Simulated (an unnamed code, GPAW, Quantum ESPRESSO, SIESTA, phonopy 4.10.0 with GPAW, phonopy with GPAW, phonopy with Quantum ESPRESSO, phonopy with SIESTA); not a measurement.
# Li3SCl (Pm-3m): modes at Γ in several programs, part 3 of 3

Wanted: relaxed cell and Γ modes of Li3SCl (Pm-3m), from more than one program.

Quantum ESPRESSO 7.5; DFT PBE, scalar-relativistic, plane waves, PseudoDojo norm-conserving pseudopotentials (first level; the others are named where they enter).

So far, highest optical zone-centre mode (no LO-TO term) (cm⁻¹): step 5 (from forces to phonons, Quantum ESPRESSO PBE (own cell)) 561; step 8 (from forces to phonons, SIESTA PBE DZP (own cell)) 594.

The structure was built from a prototype and need not be the compound's stable phase.

**11. From forces to phonons, GPAW PBE dzp**

Level of this step: DFT PBE, scalar-relativistic, numerical atomic orbitals (dzp), GPAW PAW setups (phonopy 4.10.0 with GPAW).

phonons.py

```python
import numpy as np
import phonopy

ph = phonopy.load('phonopy_disp.yaml', produce_fc=False, is_nac=False)
f = np.load('forces.npy')
ph.forces = f - f.mean(axis=1, keepdims=True)
ph.produce_force_constants()
ph.symmetrize_force_constants()
ph.run_qpoints([[0, 0, 0]])
print('THz', np.round(ph.qpoints.frequencies[0], 3))
ph.set_irreps([0, 0, 0], degeneracy_tolerance=0.05)
ph.show_irreps()
```

Run with:

```sh
> python phonons.py
```

Log:

```text
THz [-7.107 -7.107 -7.107 -4.297 -4.297 -4.297 -0.    -0.     0.     5.735
  5.735  5.735 18.542 18.542 18.542]

-------------------------------
  Irreducible representations
-------------------------------
q-point: [0. 0. 0.]
Point group: m-3m
Point group at q-point: m-3m

Original rotation matrices:

     1         2         3         4         5         6
 --------  --------  --------  --------  --------  --------
  1  0  0  -1  0  0   0 -1  0   0  1  0  -1  0  0   1  0  0
  0  1  0   0 -1  0   1  0  0  -1  0  0   0 -1  0   0  1  0
  0  0  1   0  0 -1   0  0  1   0  0 -1   0  0  1   0  0 -1

     7         8         9        10        11        12
 --------  --------  --------  --------  --------  --------
[...]
13        14        15        16        17        18
 --------  --------  --------  --------  --------  --------
[...]
37        38        39        40        41        42
[...]
43        44        45        46        47        48
[...]
Transformation matrix:

 1.000  0.000  0.000
 0.000  1.000  0.000
[...]
C2        sgd       C3        S6        C4        S4
[...]
C3        S6        C2        sgd       C3        S6
[...]
C4        S4        C3        S6        C4        S4
[...]
C3        S6        C2        sgd       C3        S6
 --------  --------  --------  --------  --------  --------
[...]
C2        sgd       C3        S6        C4        S4
 --------  --------  --------  --------  --------  --------
[...]
0  0 -1   0  0  1   0  0 -1   0  0  1   0  0 -1   0  0  1
  0 -1  0   0  1  0  -1  0  0   1  0  0   0  1  0   0 -1  0

Character table:

  1 (  -7.107): T1u
    ( 3,   0.0) ( 3, 180.0) ( 1,   0.0) ( 1, 180.0) ( 1, 180.0) ( 1,   0.0)
    ( 1,   0.0) ( 1, 180.0) ( 1, 180.0) ( 1,   0.0) ( 1, 180.0) ( 1,   0.0)
    ( 1, 180.0) ( 1,   0.0) ( 1, 180.0) ( 1,   0.0) ( 0,   0.0) ( 0,   0.0)
[...]
4 (  -4.297): T2u
[...]
7 (  -0.000): T1u
[...]
10 (   5.735): T1u
[...]
13 (  18.542): T1u
[...]
( 0,   0.0) ( 0,   0.0) ( 1, 180.0) ( 1,   0.0) ( 0,   0.0) ( 0,   0.0)
    ( 1, 180.0) ( 1,   0.0) ( 0,   0.0) ( 0,   0.0) ( 1,   0.0) ( 1, 180.0)
```

Worked out from the results:

```
highest optical zone-centre mode (no LO-TO term) : 618.5 cm⁻¹
lowest optical zone-centre mode                  : -237.1 cm⁻¹
```

No LO-TO term; unit eigenvectors of the mass-weighted matrix. Modes at Γ, with each element's share of the kinetic energy (negative means imaginary):

```
mode  frequency (cm⁻¹)  symmetry  Cl %  S %  Li %
   1            -237.1       T1u    44    3    53
   2            -237.1       T1u    44    3    53
   3            -237.1       T1u    44    3    53
   4            -143.3       T2u     0    0   100
   5            -143.3       T2u     0    0   100
   6            -143.3       T2u     0    0   100
   7               0.0       T1u    40   36    24
   8               0.0       T1u    40   36    24
   9               0.0       T1u    40   36    24
  10             191.3       T1u    16   42    42
  11             191.3       T1u    16   42    42
  12             191.3       T1u    16   42    42
  13             618.5       T1u     0   19    81
  14             618.5       T1u     0   19    81
  15             618.5       T1u     0   19    81
```

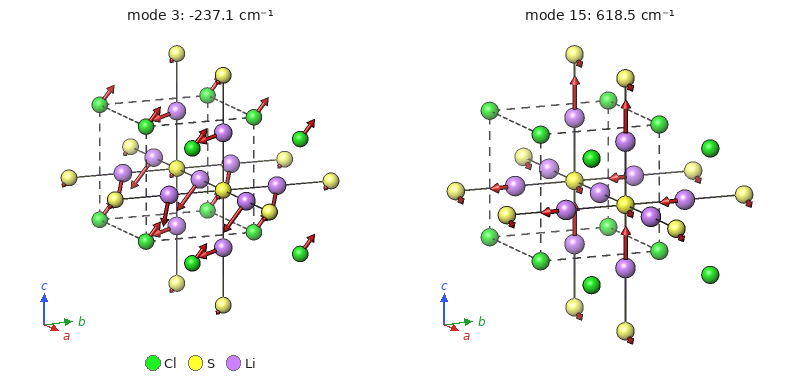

Displacement patterns of modes 3 and 15 at Γ; arrows are exaggerated. 2×1×1 cells are drawn. Some periodic images of atoms are drawn too.

The highest optical mode goes from 561 cm⁻¹ in the first level to 619 cm⁻¹ in the same cell.

**12. The two compared: Quantum ESPRESSO PBE PseudoDojo 66 (own cell) and GPAW PBE dzp**

Numbers from this step:

- root-mean-square difference: 55.15 cm⁻¹
- largest difference: 89.81 cm⁻¹

Optical modes, paired by symmetry label. Frequencies side by side, by row:

```
q (reciprocal lattice)  mode  Quantum ESPRESSO PBE PseudoDojo 66 (own cell) (cm⁻¹)  GPAW PBE dzp (cm⁻¹)
                 0 0 0     1                                                -147.3               -237.1
                 0 0 0     2                                                -147.3               -237.1
                 0 0 0     3                                                -147.3               -237.1
                 0 0 0     4                                                -122.6               -143.3
                 0 0 0     5                                                -122.6               -143.3
                 0 0 0     6                                                -122.6               -143.3
                 0 0 0    10                                                 173.3                191.3
                 0 0 0    11                                                 173.3                191.3
                 0 0 0    12                                                 173.3                191.3
                 0 0 0    13                                                 560.7                618.5
                 0 0 0    14                                                 560.7                618.5
                 0 0 0    15                                                 560.7                618.5
```

The largest difference on the solved modes is 89.8 cm⁻¹, 16 % of the first level's highest frequency, on a mode that goes from 147i to 237i cm⁻¹.

**13. All levels side by side**

Results are set side by side.

Optical modes at the zone centre, no LO-TO term. Levels:

```
                                        level  volume (Å³/atom)  highest (cm⁻¹)  median (cm⁻¹)  lowest optical (cm⁻¹)  imaginary modes
Quantum ESPRESSO PBE PseudoDojo 66 (own cell)             19.37           560.7           25.3                 -147.3                6
                    SIESTA PBE DZP (own cell)              19.4           594.3           24.2                 -131.8                6
                                 GPAW PBE dzp             19.37           618.5             24                 -237.1                6
```

The highest mode spans 560.7 to 618.5 cm⁻¹ over the rows.

**14. Outcome**

```
space group after relaxation                                                   : Pm-3m
highest and lowest optical mode, Quantum ESPRESSO PBE PseudoDojo 66 (own cell) : 561 and -147 cm⁻¹
highest and lowest optical mode, SIESTA PBE DZP (own cell)                     : 594 and -132 cm⁻¹
highest and lowest optical mode, GPAW PBE dzp                                  : 618 and -237 cm⁻¹
highest optical zone-centre mode (no LO-TO term) (first level)                 : 560.7 cm⁻¹
```

What this shows: With Quantum ESPRESSO PBE the optical modes of Li3SCl at the zone centre run from 147i to 561 cm⁻¹, so the structure is a saddle point at this level. Without the LO-TO term the highest polar mode is the transverse one. In the first level's cell, GPAW PBE dzp misses Quantum ESPRESSO PBE PseudoDojo 66 by 9.8 % of its highest frequency (root mean square). Each in its own relaxed cell, SIESTA PBE DZP misses Quantum ESPRESSO PBE PseudoDojo 66 by 3.3 % of its highest frequency (root mean square). SIESTA PBE DZP (own cell) and GPAW PBE dzp stand 10.0 % apart by the same measure. Imaginary modes count as negative numbers here; near zero a small change of the force constants moves a frequency far, so these shares overstate differences in soft modes and another measure could rank the levels otherwise. The forces of GPAW PBE dzp don't sum to zero, a ripple of the grid, which takes part in the differences above. Every level has imaginary modes at the zone centre, so this structure is a saddle point. No LO-TO term was added to the displaced-cell results, so polar modes near Γ lack their splitting. These are harmonic frequencies at zero temperature: anharmonic shifts and linewidths and thermal expansion are left out. The structure is a hypothetical one, built on a prototype.

Wall times in the study that this comes from, which may hold more runs than are used here (PBE, Li3SCl, 5 atoms, k-mesh 4×4×4), on shared hosts:

| program | run | cutoff | basis | supercell | hardware | wall time |
| --- | --- | --- | --- | --- | --- | --- |
| unnamed code | SCF | 420 eV | – | – | 2 threads of AMD EPYC 7B13 (Zen 3) | 2 s |

[Host names and launcher messages were left out of these logs when they were recorded.]

[Logs are printed without paths, hosts, clocks, repeated set-up lines and the standing remarks that a program may print on its own settings, such as how far it seeks lower states.]

[Hosts, paths, dates, database ids (printed as entryN), source tags and the programs' standing remarks are cut or masked in the printed files.]
